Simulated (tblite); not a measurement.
Run report: CH9B6N, saddle-point search

CH9B6N (nido-B6H10 (CN for H, site d on B)), computed with GFN2-xTB saddle search (eigenvector following) and harmonic vibrations, gas phase (tblite 0.8.0).

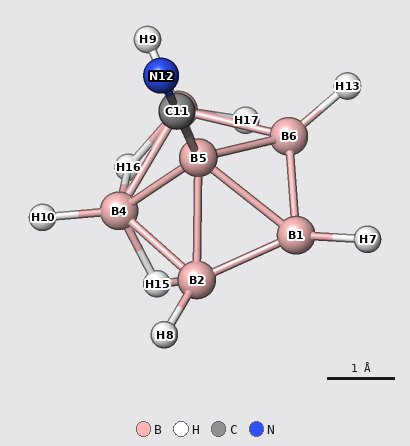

*The starting structure (ball-and-stick view, seen at a tilt; atoms are numbered from 1 in the order of the input).*

Bond lengths as drawn: B–B 1.65 to 1.89 Å, B–C 1.52 Å, B–H 1.17 to 1.36 Å and C–N 1.15 Å.

## Input
```
{"job": {"xc": "GFN2-xTB", "basis": "xTB", "kind": "saddle"}, "charge": 0, "multiplicity": 1}
B     -1.157116    -1.193609     0.178424
B     -1.235574     0.253914     0.971552
B      0.857578     0.633400    -1.047212
B     -0.049871     1.417268     0.380968
B      0.471156    -0.262870     0.434450
B      0.026614    -0.979926    -1.075301
H     -1.471415    -2.379651     0.255839
H     -1.644101     0.500748     2.050642
H      1.959759     0.869293    -1.379195
H      0.321634     2.332308     1.015550
C      1.530104    -0.790942     1.386080
N      2.333664    -1.197388     2.102575
H      0.381416    -1.873648    -1.743332
H     -1.374472    -0.613856    -0.867522
H     -1.346391     1.369913     0.236574
H      0.217601     1.748657    -0.907161
H      0.179414     0.166390    -1.992930
```

The first line tells a small driver script what to run in tblite; the rest is the geometry in Å.

Run as:
```bash
OMP_NUM_THREADS=1 python <driver script> task.json out
```

## Output
```
step      E/eV     max force
  0    -460.30299   1.2912
  1    -460.46049   0.9056
  2    -460.55344   0.5243
  3    -460.58711   0.2664
  4    -460.58709   0.1168
  5    -460.58838   0.1522
  6    -460.58804   0.1044
  7    -460.58697   0.1763
  8    -460.58649   0.1931
  9    -460.58240   0.3308
 10    -460.58809   0.0487
 11    -460.58852   0.0323
 12    -460.58851   0.0904
 13    -460.58856   0.0035
lowest wavenumbers (cm-1): -56.3 129.9 131.8 271.2 328.5 344.7
```

## Trajectory as extended XYZ (Å, eV, eV/Å), 6 of the 12 frames kept, from step=0 to step=13
```
17
Properties=species:S:1:pos:R:3:forces:R:3 step=0 energy=-460.30299
B    -1.1571   -1.1936    0.1784   -0.0100   0.0040   0.0000
B    -1.2356    0.2539    0.9716   -0.0040  -0.7100   0.8310
B     0.8576    0.6334   -1.0472   -0.0080   0.0010   0.0060
B    -0.0499    1.4173    0.3810    0.0180  -0.0040  -0.0140
B     0.4712   -0.2629    0.4344   -0.0020  -0.0020   0.0000
B     0.0266   -0.9799   -1.0753    0.0070   0.0060  -0.0040
H    -1.4714   -2.3797    0.2558    0.1010   1.2240   0.3460
H    -1.6441    0.5007    2.0506   -0.0030  -0.0050  -0.0040
H     1.9598    0.8693   -1.3792   -0.0140  -0.0080   0.0000
H     0.3216    2.3323    1.0156    0.0040  -0.0080   0.0070
C     1.5301   -0.7909    1.3861   -0.0180   0.0130  -0.0020
N     2.3337   -1.1974    2.1026    0.0040   0.0110  -0.0010
H     0.3814   -1.8736   -1.7433    0.0070   0.0000  -0.0020
H    -1.3745   -0.6139   -0.8675   -0.0860  -0.5480  -1.1660
H    -1.3464    1.3699    0.2366   -0.0060   0.0200  -0.0060
H     0.2176    1.7487   -0.9072    0.0090  -0.0010   0.0060
H     0.1794    0.1664   -1.9929   -0.0010   0.0060   0.0030
17
Properties=species:S:1:pos:R:3:forces:R:3 step=2 energy=-460.55344
B    -1.1665   -1.1362    0.0871   -0.0780   0.0300  -0.0480
B    -1.1851    0.2222    1.0135   -0.0410  -0.2650   0.3230
B     0.8449    0.6357   -1.0728   -0.0010   0.0080  -0.0040
B    -0.0447    1.4297    0.3778    0.0140   0.0180   0.0350
B     0.4662   -0.2607    0.4094    0.0170  -0.0130   0.0020
B     0.0980   -1.0091   -1.0931    0.0420   0.0370  -0.0010
H    -1.4946   -2.2649    0.3054    0.0460   0.4890   0.1660
H    -1.5745    0.3959    2.1103    0.0230   0.0120  -0.0260
H     1.9338    0.9072   -1.4227   -0.0140   0.0000   0.0140
H     0.3905    2.3272    1.0002   -0.0080  -0.0270  -0.0150
C     1.4879   -0.7880    1.4036    0.1140  -0.0670   0.1010
N     2.2515   -1.1693    2.1774   -0.1140   0.0610  -0.1600
H     0.5097   -1.8991   -1.7338   -0.0620   0.0260   0.0200
H    -1.5356   -0.6683   -0.9726    0.0580  -0.3000  -0.4260
H    -1.3240    1.4142    0.3350   -0.0050  -0.0070   0.0020
H     0.1686    1.7311   -0.9169    0.0000   0.0050   0.0020
H     0.1739    0.1323   -2.0078    0.0090  -0.0080   0.0160
17
Properties=species:S:1:pos:R:3:forces:R:3 step=4 energy=-460.58709
B    -1.1983   -1.0912    0.0101    0.0270  -0.0820  -0.0080
B    -1.1651    0.2101    1.0323   -0.0110   0.0100   0.0110
B     0.8264    0.6319   -1.1147    0.0960   0.0080   0.0660
B    -0.0482    1.4465    0.3700   -0.0080  -0.0010   0.0880
B     0.4504   -0.2540    0.4010   -0.0310   0.0530  -0.0070
B     0.1935   -1.0569   -1.0513   -0.0710   0.0850  -0.0250
H    -1.5318   -2.1729    0.3558    0.0250   0.0730   0.0210
H    -1.5362    0.3290    2.1397    0.0060   0.0130  -0.0220
H     1.9133    0.9599   -1.4229   -0.0040  -0.0060   0.0160
H     0.4411    2.3271    0.9782   -0.0140  -0.0260  -0.0200
C     1.4613   -0.7973    1.3963   -0.0530  -0.0040  -0.0270
N     2.2218   -1.1944    2.1616    0.0710  -0.0180   0.0340
H     0.6446   -1.9332   -1.6747   -0.0310  -0.0140  -0.0070
H    -1.6803   -0.7091   -1.0279    0.0480  -0.0350  -0.0410
H    -1.3145    1.4605    0.4156   -0.0010  -0.0270  -0.0010
H     0.1083    1.7078   -0.9102    0.0160   0.0080  -0.0610
H     0.2137    0.1362   -2.0589   -0.0650  -0.0360  -0.0170
17
Properties=species:S:1:pos:R:3:forces:R:3 step=8 energy=-460.58649
B    -1.1459   -1.1006   -0.0675   -0.0120  -0.0300  -0.0510
B    -1.1210    0.2041    1.0347   -0.0220   0.0160   0.0230
B     0.8478    0.6183   -1.0826   -0.0080   0.0100  -0.0050
B    -0.0673    1.4721    0.3537    0.0100   0.0020  -0.0120
B     0.4318   -0.2340    0.4212    0.0280  -0.0050   0.0270
B     0.2255   -1.0512   -1.0888    0.0310  -0.0680  -0.0290
H    -1.4970   -2.1553    0.3319    0.0000   0.0030   0.0080
H    -1.5908    0.2936    2.1037    0.0120   0.0020  -0.0250
H     1.9175    0.9659   -1.4228    0.0000  -0.0030  -0.0010
H     0.4151    2.3740    0.9326    0.0010  -0.0100   0.0050
C     1.4438   -0.8322    1.3864    0.1240  -0.0570   0.1110
N     2.2327   -1.2701    2.1021   -0.1370   0.0840  -0.1070
H     0.8030   -1.9231   -1.6217   -0.0620   0.0490   0.0240
H    -1.8755   -0.5530   -0.8482    0.0210  -0.0200   0.0260
H    -1.3239    1.4767    0.4086    0.0050  -0.0030   0.0000
H     0.0921    1.6861   -0.9426    0.0070  -0.0010   0.0130
H     0.2121    0.0286   -2.0010    0.0010   0.0290  -0.0060
17
Properties=species:S:1:pos:R:3:forces:R:3 step=10 energy=-460.58809
B    -1.1430   -1.1112   -0.0737    0.0260  -0.0260  -0.0320
B    -1.1192    0.2014    1.0286   -0.0050   0.0090   0.0120
B     0.8504    0.6115   -1.0846   -0.0050   0.0040   0.0020
B    -0.0636    1.4703    0.3513    0.0060  -0.0030   0.0010
B     0.4314   -0.2378    0.4205   -0.0040   0.0070   0.0100
B     0.2201   -1.0567   -1.0941   -0.0060  -0.0100  -0.0090
H    -1.4974   -2.1610    0.3349    0.0000   0.0000   0.0040
H    -1.6040    0.2873    2.0901    0.0110   0.0080  -0.0080
H     1.9231    0.9517   -1.4219    0.0030   0.0040  -0.0020
H     0.4179    2.3650    0.9416    0.0020  -0.0010   0.0060
C     1.4463   -0.8242    1.3887   -0.0040   0.0050   0.0010
N     2.2360   -1.2453    2.1111    0.0020   0.0000   0.0130
H     0.8017   -1.9171   -1.6354   -0.0270   0.0040   0.0030
H    -1.8923   -0.5452   -0.8189    0.0040  -0.0050  -0.0020
H    -1.3200    1.4765    0.4015   -0.0020  -0.0010  -0.0010
H     0.1069    1.6912   -0.9349   -0.0010   0.0040   0.0010
H     0.2055    0.0436   -2.0048   -0.0020   0.0010   0.0020
17
Properties=species:S:1:pos:R:3:forces:R:3 step=13 energy=-460.58856
B    -1.1341   -1.1210   -0.0817   -0.0030   0.0010  -0.0010
B    -1.1136    0.1998    1.0233   -0.0010   0.0000   0.0000
B     0.8528    0.6085   -1.0844    0.0000   0.0000   0.0000
B    -0.0598    1.4706    0.3484    0.0000   0.0000   0.0000
B     0.4333   -0.2388    0.4195    0.0010   0.0000   0.0000
B     0.2151   -1.0582   -1.1043    0.0000   0.0000  -0.0010
H    -1.4897   -2.1669    0.3358    0.0000   0.0000   0.0000
H    -1.6072    0.2838    2.0802    0.0000   0.0000  -0.0010
H     1.9246    0.9480   -1.4261    0.0000   0.0000   0.0000
H     0.4197    2.3614    0.9463    0.0000   0.0000   0.0000
C     1.4446   -0.8203    1.3948    0.0000   0.0000   0.0000
N     2.2271   -1.2346    2.1288    0.0000   0.0000   0.0000
H     0.7973   -1.9145   -1.6508    0.0000   0.0000   0.0000
H    -1.9055   -0.5371   -0.7904    0.0020  -0.0020   0.0020
H    -1.3168    1.4757    0.3965    0.0000   0.0000   0.0000
H     0.1132    1.6960   -0.9325    0.0000   0.0000   0.0000
H     0.1992    0.0476   -2.0036    0.0000   0.0000   0.0000
```

## Summary

```json
{"quantity": "outcome", "value": "converged"}
{"quantity": "total energy", "value": "−460.5886 eV"}
{"quantity": "point group", "value": "C1"}
{"quantity": "hardware", "value": "1 CPU thread, shared host"}
{"quantity": "wall time", "value": "3.1 s"}
{"quantity": "peak memory", "value": "0.18 GiB"}
```

Hardware: one thread of Arm Neoverse V2. The machine was shared with other jobs.
